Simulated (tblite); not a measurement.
## C6H9GaOS: geometry relaxation

- system: C6H9GaOS
- method: GFN2-xTB geometry optimisation, gas phase (tblite 0.8.0)

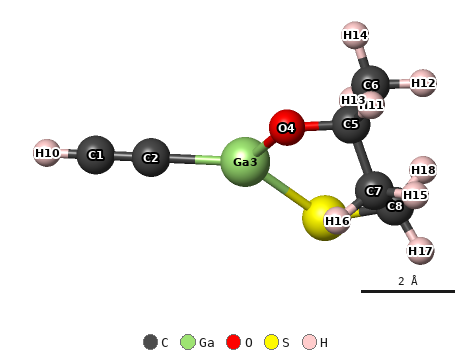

Fig. 1: The starting structure (ball-and-stick view, seen at a tilt; atoms are numbered from 1 in the order of the input). Sticks mark near contacts. Bond lengths as drawn: C–C 1.20 to 1.52 Å, C–Ga 2.04 Å, C–H 1.06 to 1.13 Å, C–O 1.38 Å, C–S 1.83 Å, Ga–O 1.97 Å and Ga–S 2.33 Å.

## Key numbers

| quantity | value |
| --- | --- |
| outcome | converged |
| total energy | −705.4149 eV |
| hardware | 1 CPU thread, shared host |
| wall time | 1.3 s |
| peak memory | 0.19 GiB |

## The input
```
{"job": {"xc": "GFN2-xTB", "basis": "xTB", "kind": "relax"}, "charge": 0, "multiplicity": 1}
C      4.839700    -0.548600     0.349000
C      3.639000    -0.504300     0.272000
Ga     1.602400    -0.456100     0.170600
O      0.635700     1.109300    -0.527500
C     -0.730300     1.105200    -0.339500
C     -1.055500     1.030200     1.113500
C     -1.273600    -0.069400    -1.129300
C     -1.642200    -1.227800    -0.219800
S     -0.093200    -2.047900     0.297800
H      5.898900    -0.579200     0.402500
H     -1.202000     2.020900    -0.784200
H     -2.178500     1.046200     1.212300
H     -0.628900     0.151500     1.638600
H     -0.695600     1.927400     1.681600
H     -2.186500     0.256600    -1.639600
H     -0.515400    -0.325600    -1.876500
H     -2.227000    -1.951500    -0.824300
H     -2.195900    -0.930700     0.680200
```

The first line tells a small driver script what to run in tblite; the rest is the geometry in Å.

Command:
```bash
OMP_NUM_THREADS=1 python <driver script> task.json out
```

## Log
```
step      E/eV     max force
  0    -704.49716    2.712
  1    -704.70910    1.513
  2    -704.77689    3.380
  3    -704.89510    1.209
  4    -704.96106    1.201
  5    -705.03382    0.726
  6    -705.07657    0.713
  7    -705.14335    0.638
  8    -705.18181    0.463
  9    -705.20458    0.350
 10    -705.22293    0.322
 11    -705.24373    0.361
 12    -705.26391    0.335
 13    -705.28191    0.280
 14    -705.29742    0.265
 15    -705.30996    0.280
 16    -705.31909    0.267
 17    -705.32554    0.157
 18    -705.33063    0.146
 19    -705.33543    0.198
 20    -705.33999    0.189
 21    -705.34447    0.149
 22    -705.34934    0.176
 23    -705.35454    0.170
 24    -705.35905    0.162
 25    -705.36244    0.143
 26    -705.36537    0.166
 27    -705.36863    0.189
 28    -705.37188    0.153
 29    -705.37409    0.094
 30    -705.37523    0.095
 31    -705.37600    0.088
 32    -705.37695    0.091
 33    -705.37812    0.118
 34    -705.37936    0.115
 35    -705.38056    0.087
 36    -705.38187    0.091
 37    -705.38344    0.117
 38    -705.38521    0.156
 39    -705.38689    0.141
 40    -705.38835    0.089
 41    -705.38966    0.096
 42    -705.39107    0.140
 43    -705.39281    0.182
 44    -705.39495    0.171
 45    -705.39730    0.107
 46    -705.39939    0.107
 47    -705.40112    0.100
 48    -705.40275    0.112
 49    -705.40431    0.087
 50    -705.40554    0.083
 51    -705.40534    0.133
 52    -705.40704    0.070
 53    -705.40759    0.060
 54    -705.40891    0.057
 55    -705.40941    0.059
 56    -705.41003    0.059
 57    -705.41060    0.055
 58    -705.41112    0.042
 59    -705.41156    0.039
 60    -705.41156    0.039
 61    -705.41171    0.057
 62    -705.41192    0.100
 63    -705.41211    0.031
 64    -705.41224    0.047
 65    -705.41235    0.039
 66    -705.41243    0.023
 67    -705.41251    0.022
 68    -705.41259    0.028
 69    -705.41266    0.021
 70    -705.41272    0.021
 71    -705.41279    0.020
 72    -705.41285    0.021
 73    -705.41291    0.018
 74    -705.41298    0.023
 75    -705.41305    0.019
 76    -705.41312    0.022
 77    -705.41318    0.027
 78    -705.41325    0.022
 79    -705.41330    0.022
 80    -705.41335    0.016
 81    -705.41339    0.021
 82    -705.41344    0.021
 83    -705.41348    0.016
 84    -705.41351    0.013
 85    -705.41354    0.015
 86    -705.41356    0.014
 87    -705.41359    0.013
 88    -705.41362    0.014
 89    -705.41365    0.014
 90    -705.41370    0.020
 91    -705.41375    0.020
 92    -705.41381    0.018
 93    -705.41387    0.017
 94    -705.41392    0.016
 95    -705.41397    0.018
 96    -705.41403    0.019
 97    -705.41409    0.019
 98    -705.41415    0.019
 99    -705.41423    0.022
100    -705.41431    0.024
101    -705.41437    0.019
102    -705.41442    0.015
103    -705.41446    0.015
104    -705.41450    0.018
105    -705.41455    0.020
106    -705.41460    0.017
107    -705.41464    0.018
108    -705.41468    0.015
109    -705.41471    0.014
110    -705.41474    0.011
111    -705.41476    0.011
112    -705.41478    0.011
113    -705.41480    0.013
114    -705.41482    0.012
115    -705.41483    0.011
116    -705.41484    0.010
117    -705.41485    0.010
118    -705.41486    0.010
119    -705.41487    0.009
120    -705.41487    0.007
121    -705.41488    0.007
122    -705.41489    0.007
123    -705.41489    0.006
124    -705.41489    0.004
125    -705.41490    0.005
126    -705.41490    0.008
127    -705.41490    0.006
128    -705.41491    0.005
129    -705.41491    0.005
130    -705.41491    0.006
131    -705.41492    0.006
132    -705.41492    0.006
133    -705.41493    0.005
134    -705.41493    0.005
135    -705.41493    0.005
136    -705.41494    0.005
137    -705.41494    0.004
138    -705.41494    0.006
139    -705.41495    0.005
140    -705.41495    0.003
```

## Trajectory as extended XYZ (Å, eV, eV/Å), 12 frames, from step=0 to step=140
```
18
Properties=species:S:1:pos:R:3:forces:R:3 step=0 energy=-704.49716
C     4.8397   -0.5486    0.3490    0.1930  -0.0070  -0.0020
C     3.6390   -0.5043    0.2720   -0.8500   0.0390  -0.0140
Ga    1.6024   -0.4561    0.1706   -0.5480   0.7490  -0.6510
O     0.6357    1.1093   -0.5275    2.1000  -0.1140   0.4420
C    -0.7303    1.1052   -0.3395    0.1980   0.2350  -0.5160
C    -1.0555    1.0302    1.1135   -1.5180   1.1260   1.9450
C    -1.2736   -0.0694   -1.1293   -1.5700  -0.0550  -0.0460
C    -1.6422   -1.2278   -0.2198    0.0900  -0.3420  -0.8930
S    -0.0932   -2.0479    0.2978    0.6260  -0.8070   0.3700
H     5.8989   -0.5792    0.4025   -0.2200   0.0050  -0.0080
H    -1.2020    2.0209   -0.7842    0.6900  -0.0910   0.3370
H    -2.1785    1.0462    1.2123    0.9390  -0.0640   0.1970
H    -0.6289    0.1515    1.6386   -0.2030   0.4460  -0.3640
H    -0.6956    1.9274    1.6816   -0.0960  -0.5730  -0.6750
H    -2.1865    0.2566   -1.6396   -0.0360  -0.1320  -0.1700
H    -0.5154   -0.3256   -1.8765   -0.2690  -0.2310   0.0320
H    -2.2270   -1.9515   -0.8243    0.4030   0.0660   0.5710
H    -2.1959   -0.9307    0.6802    0.0710  -0.2500  -0.5560
18
Properties=species:S:1:pos:R:3:forces:R:3 step=12 energy=-705.26391
C     4.6688   -0.5401    0.3253   -0.3210   0.0010  -0.0250
C     3.4656   -0.4745    0.2376    0.3140  -0.0620  -0.0270
Ga    1.5236   -0.4935    0.0391    0.1100  -0.0140   0.0680
O     0.7532    1.0392   -0.3589   -0.2080   0.1360  -0.0170
C    -0.6632    1.1125   -0.3095    0.0860  -0.0890  -0.0470
C    -1.1110    1.1308    1.1605    0.0970   0.1130  -0.2120
C    -1.2953   -0.0597   -1.1150   -0.0270   0.1520   0.1310
C    -1.5458   -1.2986   -0.2714    0.2740  -0.1000  -0.0060
S     0.0208   -2.1291    0.2907   -0.0010  -0.3250   0.0810
H     5.7192   -0.5788    0.4072    0.0260   0.0200   0.0150
H    -0.9331    2.0736   -0.7911    0.0140  -0.2630   0.0950
H    -2.1913    1.1444    1.2731   -0.0360  -0.0090  -0.1000
H    -0.6811    0.2664    1.6771   -0.1130   0.0680   0.0070
H    -0.6999    2.0178    1.6264    0.0510   0.1810   0.0730
H    -2.2453    0.2669   -1.5403   -0.0940   0.0340   0.0210
H    -0.6164   -0.3098   -1.9510   -0.1770   0.1250   0.2130
H    -2.0395   -2.0845   -0.8425   -0.0720   0.1110  -0.0720
H    -2.1380   -1.0767    0.6200    0.0790  -0.0790  -0.1970
18
Properties=species:S:1:pos:R:3:forces:R:3 step=25 energy=-705.36244
C     4.6698   -0.5558    0.3224    0.0910   0.0020   0.0020
C     3.4739   -0.5385    0.1827   -0.0190  -0.0020   0.0350
Ga    1.5319   -0.5664    0.0713   -0.0410  -0.0400  -0.0410
O     0.7699    0.9850   -0.2926   -0.0340  -0.0940   0.0110
C    -0.6356    1.1088   -0.2828   -0.0550   0.0010   0.0460
C    -1.1381    1.2419    1.1509   -0.0330  -0.0070   0.0810
C    -1.3131   -0.0500   -1.0494   -0.0210  -0.0200   0.0300
C    -1.4698   -1.3735   -0.3097    0.0080  -0.0060   0.0460
S     0.0742   -2.2603    0.2158    0.1020   0.0000  -0.0700
H     5.7186   -0.5515    0.4238    0.0570  -0.0040  -0.0020
H    -0.8613    2.0455   -0.8138   -0.0190  -0.0100  -0.1030
H    -2.2238    1.2830    1.1859   -0.0220  -0.0040  -0.0200
H    -0.7773    0.3963    1.7405   -0.0470  -0.0510   0.0300
H    -0.7327    2.1467    1.5974    0.0070   0.0300  -0.0350
H    -2.3271    0.2470   -1.3334    0.0560   0.1270  -0.0360
H    -0.7230   -0.2042   -1.9616   -0.0670  -0.0230  -0.0050
H    -1.9769   -2.0874   -0.9623    0.0540   0.0230   0.0160
H    -2.0683   -1.2601    0.5924   -0.0160   0.0770   0.0140
18
Properties=species:S:1:pos:R:3:forces:R:3 step=38 energy=-705.38521
C     4.7300   -0.5616    0.3241   -0.1020   0.0090  -0.0020
C     3.5274   -0.5444    0.2270    0.0310  -0.0170  -0.0240
Ga    1.5751   -0.6235    0.0367    0.0940   0.1170   0.0430
O     0.7650    0.9229   -0.2228   -0.0280  -0.0390   0.0150
C    -0.6361    1.0906   -0.2640    0.0240   0.0230  -0.0250
C    -1.1909    1.2806    1.1470    0.0260  -0.0030  -0.0380
C    -1.3369   -0.0496   -1.0314    0.0350   0.0300   0.0170
C    -1.4507   -1.3881   -0.3157    0.0030   0.0140   0.0370
S     0.1185   -2.3097    0.0710   -0.0080  -0.0960  -0.0760
H     5.7829   -0.5499    0.4151   -0.0680   0.0000  -0.0030
H    -0.8169    2.0139   -0.8379    0.0220   0.0180   0.0100
H    -2.2753    1.3647    1.1298    0.0140  -0.0010  -0.0120
H    -0.8937    0.4403    1.7768   -0.0150  -0.0190   0.0050
H    -0.7670    2.1858    1.5747   -0.0090  -0.0020   0.0150
H    -2.3554    0.2843   -1.2528    0.0100  -0.0470  -0.0370
H    -0.8008   -0.1824   -1.9785   -0.0100  -0.0060   0.0050
H    -2.0004   -2.0864   -0.9481    0.0000   0.0130   0.0230
H    -1.9835   -1.2812    0.6264   -0.0210   0.0060   0.0460
18
Properties=species:S:1:pos:R:3:forces:R:3 step=50 energy=-705.40554
C     4.7309   -0.5582    0.3267    0.0400  -0.0140   0.0030
C     3.5287   -0.5354    0.2486   -0.0500  -0.0460   0.0020
Ga    1.5907   -0.6917    0.0447    0.0120   0.0170  -0.0390
O     0.7607    0.8459   -0.1003    0.0050   0.0090   0.0400
C    -0.6193    1.0835   -0.2434   -0.0500  -0.0360  -0.0150
C    -1.2602    1.3339    1.1212    0.0090   0.0070   0.0020
C    -1.3377   -0.0478   -1.0069   -0.0120  -0.0690  -0.0170
C    -1.3937   -1.3972   -0.2994   -0.0190  -0.0130   0.0150
S     0.1731   -2.3899   -0.2725    0.0540  -0.0380  -0.0010
H     5.7835   -0.5489    0.4026   -0.0110   0.0260   0.0080
H    -0.7102    1.9984   -0.8496   -0.0460   0.0120  -0.0070
H    -2.3339    1.4807    1.0149    0.0570   0.0250   0.0260
H    -1.0708    0.4849    1.7801    0.0010   0.0360   0.0050
H    -0.8135    2.2157    1.5753   -0.0320  -0.0180  -0.0180
H    -2.3696    0.2700   -1.1846    0.0370   0.0160  -0.0160
H    -0.8468   -0.1836   -1.9760    0.0320   0.0710  -0.0290
H    -2.0787   -2.0584   -0.8302   -0.0290   0.0240  -0.0010
H    -1.7417   -1.2956    0.7262    0.0000  -0.0080   0.0430
18
Properties=species:S:1:pos:R:3:forces:R:3 step=63 energy=-705.41211
C     4.7262   -0.5649    0.3282   -0.0140   0.0040   0.0030
C     3.5233   -0.5770    0.2517    0.0200  -0.0010  -0.0070
Ga    1.5896   -0.7158    0.0113    0.0070  -0.0020  -0.0200
O     0.7506    0.8240   -0.0416   -0.0120  -0.0140  -0.0170
C    -0.6238    1.0754   -0.2293    0.0140   0.0080  -0.0030
C    -1.2852    1.3620    1.1173    0.0080   0.0020  -0.0090
C    -1.3353   -0.0564   -0.9981    0.0130   0.0280   0.0060
C    -1.3692   -1.4116   -0.2987    0.0150   0.0070  -0.0030
S     0.1922   -2.4110   -0.3948   -0.0060  -0.0110  -0.0040
H     5.7775   -0.5265    0.4098   -0.0030   0.0020   0.0110
H    -0.6935    1.9822   -0.8525   -0.0070  -0.0100   0.0170
H    -2.3499    1.5384    0.9917   -0.0220   0.0070  -0.0030
H    -1.1309    0.5230    1.7948    0.0000  -0.0060   0.0250
H    -0.8263    2.2401    1.5632    0.0070   0.0120   0.0050
H    -2.3665    0.2631   -1.1694   -0.0170  -0.0170  -0.0040
H    -0.8467   -0.1658   -1.9726    0.0100  -0.0090   0.0030
H    -2.1008   -2.0555   -0.7850   -0.0130  -0.0130  -0.0110
H    -1.6401   -1.3173    0.7517   -0.0020   0.0140   0.0100
18
Properties=species:S:1:pos:R:3:forces:R:3 step=76 energy=-705.41312
C     4.7264   -0.5619    0.3333    0.0100   0.0040   0.0040
C     3.5255   -0.5789    0.2330   -0.0170  -0.0010  -0.0110
Ga    1.5918   -0.7213   -0.0167    0.0070  -0.0180   0.0030
O     0.7485    0.8163   -0.0467    0.0060   0.0070  -0.0010
C    -0.6255    1.0730   -0.2269   -0.0030   0.0010   0.0040
C    -1.2831    1.3631    1.1215   -0.0050   0.0070   0.0030
C    -1.3358   -0.0568   -0.9986   -0.0010  -0.0050   0.0050
C    -1.3699   -1.4124   -0.2981    0.0000   0.0050  -0.0040
S     0.1875   -2.4188   -0.3995   -0.0030   0.0210  -0.0070
H     5.7763   -0.5197    0.4325   -0.0100   0.0010   0.0080
H    -0.6979    1.9821   -0.8457    0.0050  -0.0030  -0.0050
H    -2.3477    1.5430    0.9951   -0.0090  -0.0050   0.0010
H    -1.1316    0.5297    1.8073    0.0050  -0.0020  -0.0120
H    -0.8230    2.2441    1.5616    0.0090   0.0000   0.0020
H    -2.3677    0.2574   -1.1773    0.0010  -0.0010   0.0110
H    -0.8404   -0.1642   -1.9704   -0.0010  -0.0140   0.0070
H    -2.1061   -2.0551   -0.7807    0.0010   0.0030   0.0040
H    -1.6361   -1.3132    0.7537    0.0050   0.0000  -0.0100
18
Properties=species:S:1:pos:R:3:forces:R:3 step=89 energy=-705.41365
C     4.7218   -0.5562    0.3421   -0.0070  -0.0010   0.0020
C     3.5243   -0.5816    0.2084    0.0050  -0.0010   0.0100
Ga    1.5911   -0.7274   -0.0345   -0.0010   0.0120  -0.0040
O     0.7500    0.8136   -0.0489    0.0030  -0.0130  -0.0030
C    -0.6240    1.0727   -0.2277    0.0070  -0.0050  -0.0020
C    -1.2791    1.3641    1.1220    0.0040   0.0010  -0.0090
C    -1.3378   -0.0573   -0.9959   -0.0050   0.0030  -0.0020
C    -1.3709   -1.4122   -0.2952   -0.0050   0.0000  -0.0070
S     0.1830   -2.4200   -0.4174   -0.0020  -0.0020   0.0020
H     5.7689   -0.5095    0.4630    0.0010   0.0030   0.0010
H    -0.6942    1.9803   -0.8491   -0.0050  -0.0020   0.0060
H    -2.3443    1.5436    0.9979    0.0040  -0.0060   0.0040
H    -1.1245    0.5289    1.8053   -0.0040   0.0110  -0.0060
H    -0.8173    2.2446    1.5614    0.0030  -0.0060   0.0000
H    -2.3695    0.2581   -1.1723   -0.0050   0.0040   0.0080
H    -0.8453   -0.1695   -1.9686   -0.0020   0.0040   0.0020
H    -2.1133   -2.0517   -0.7720   -0.0040  -0.0050   0.0020
H    -1.6277   -1.3144    0.7589    0.0120   0.0010  -0.0050
18
Properties=species:S:1:pos:R:3:forces:R:3 step=101 energy=-705.41437
C     4.7136   -0.5444    0.3686    0.0040   0.0010   0.0030
C     3.5201   -0.5872    0.2068   -0.0030  -0.0020   0.0020
Ga    1.5917   -0.7420   -0.0690    0.0100   0.0060   0.0090
O     0.7531    0.7989   -0.0697    0.0080  -0.0010   0.0050
C    -0.6197    1.0683   -0.2359    0.0000   0.0010   0.0040
C    -1.2633    1.3619    1.1185   -0.0030   0.0080   0.0040
C    -1.3511   -0.0558   -0.9945   -0.0070  -0.0040  -0.0070
C    -1.3696   -1.4120   -0.2960   -0.0190   0.0020   0.0010
S     0.1756   -2.4257   -0.4609    0.0050  -0.0050  -0.0080
H     5.7570   -0.4833    0.5131   -0.0030   0.0000  -0.0010
H    -0.6900    1.9766   -0.8556   -0.0040   0.0060  -0.0010
H    -2.3289    1.5430    1.0012    0.0010   0.0020   0.0060
H    -1.1080    0.5263    1.8009    0.0060   0.0150  -0.0040
H    -0.7977    2.2415    1.5552    0.0100  -0.0040   0.0040
H    -2.3856    0.2647   -1.1426   -0.0090  -0.0120  -0.0080
H    -0.8824   -0.1647   -1.9786    0.0020  -0.0010  -0.0070
H    -2.1289   -2.0488   -0.7490   -0.0010  -0.0020  -0.0060
H    -1.5946   -1.3111    0.7649    0.0040  -0.0100   0.0060
18
Properties=species:S:1:pos:R:3:forces:R:3 step=114 energy=-705.41482
C     4.7093   -0.5378    0.3858   -0.0030   0.0000   0.0000
C     3.5177   -0.5905    0.2140   -0.0030   0.0030   0.0000
Ga    1.5919   -0.7486   -0.0788   -0.0110  -0.0030  -0.0050
O     0.7507    0.7909   -0.0812   -0.0040   0.0020   0.0010
C    -0.6224    1.0658   -0.2406    0.0010   0.0010  -0.0040
C    -1.2525    1.3660    1.1188    0.0030   0.0010  -0.0030
C    -1.3626   -0.0569   -0.9944    0.0050  -0.0010   0.0020
C    -1.3704   -1.4151   -0.2995    0.0070  -0.0060   0.0020
S     0.1739   -2.4270   -0.4962   -0.0020   0.0070   0.0010
H     5.7510   -0.4695    0.5385    0.0020  -0.0020   0.0010
H    -0.6926    1.9737   -0.8611   -0.0020   0.0000  -0.0010
H    -2.3182    1.5532    1.0138   -0.0010   0.0000  -0.0030
H    -1.0934    0.5313    1.8010   -0.0020   0.0010   0.0050
H    -0.7761    2.2432    1.5486    0.0060   0.0000   0.0030
H    -2.3995    0.2610   -1.1327    0.0050  -0.0010   0.0040
H    -0.9033   -0.1632   -1.9834   -0.0020   0.0010  -0.0020
H    -2.1371   -2.0508   -0.7413    0.0010  -0.0040  -0.0060
H    -1.5751   -1.3196    0.7661   -0.0010   0.0000   0.0030
18
Properties=species:S:1:pos:R:3:forces:R:3 step=127 energy=-705.41490
C     4.7053   -0.5364    0.3902   -0.0020  -0.0010   0.0000
C     3.5141   -0.5888    0.2148    0.0050   0.0000  -0.0010
Ga    1.5899   -0.7488   -0.0847    0.0060   0.0010   0.0010
O     0.7509    0.7912   -0.0846   -0.0020   0.0000  -0.0010
C    -0.6223    1.0654   -0.2416   -0.0030   0.0010   0.0000
C    -1.2488    1.3678    1.1190   -0.0010   0.0010   0.0000
C    -1.3641   -0.0580   -0.9927    0.0000   0.0010   0.0000
C    -1.3688   -1.4177   -0.3004   -0.0020   0.0020   0.0000
S     0.1752   -2.4277   -0.5036   -0.0020  -0.0030   0.0000
H     5.7465   -0.4683    0.5460    0.0010  -0.0010   0.0010
H    -0.6945    1.9726   -0.8630   -0.0010   0.0000  -0.0010
H    -2.3140    1.5593    1.0154    0.0000   0.0000   0.0000
H    -1.0919    0.5331    1.8018   -0.0030   0.0000  -0.0020
H    -0.7679    2.2433    1.5476    0.0020  -0.0010   0.0010
H    -2.4019    0.2591   -1.1260    0.0010   0.0000   0.0010
H    -0.9093   -0.1627   -1.9840   -0.0010   0.0010  -0.0010
H    -2.1360   -2.0527   -0.7426    0.0020  -0.0010   0.0000
H    -1.5713   -1.3244    0.7660   -0.0010  -0.0010   0.0000
18
Properties=species:S:1:pos:R:3:forces:R:3 step=140 energy=-705.41495
C     4.7069   -0.5372    0.3929    0.0010   0.0000   0.0000
C     3.5163   -0.5865    0.2126    0.0010   0.0010   0.0000
Ga    1.5921   -0.7462   -0.0874   -0.0020   0.0010  -0.0010
O     0.7498    0.7922   -0.0880    0.0010   0.0000  -0.0010
C    -0.6239    1.0656   -0.2427    0.0010   0.0000  -0.0010
C    -1.2479    1.3691    1.1186    0.0000   0.0000   0.0000
C    -1.3668   -0.0585   -0.9915    0.0000  -0.0010  -0.0010
C    -1.3679   -1.4189   -0.3007    0.0020  -0.0020   0.0010
S     0.1780   -2.4266   -0.5044   -0.0020   0.0020  -0.0010
H     5.7477   -0.4710    0.5523   -0.0010  -0.0010   0.0000
H    -0.6976    1.9720   -0.8651    0.0000   0.0020   0.0010
H    -2.3117    1.5684    1.0157   -0.0010   0.0000   0.0000
H    -1.0971    0.5314    1.7991   -0.0020  -0.0010   0.0010
H    -0.7604    2.2398    1.5494    0.0010   0.0000   0.0000
H    -2.4055    0.2573   -1.1199    0.0000   0.0000  -0.0010
H    -0.9162   -0.1617   -1.9848    0.0010  -0.0010   0.0000
H    -2.1333   -2.0553   -0.7442    0.0000   0.0000   0.0020
H    -1.5711   -1.3276    0.7657    0.0000   0.0000   0.0000
```

Hardware used: one thread of AMD EPYC 7B13. The machine was shared with other jobs.
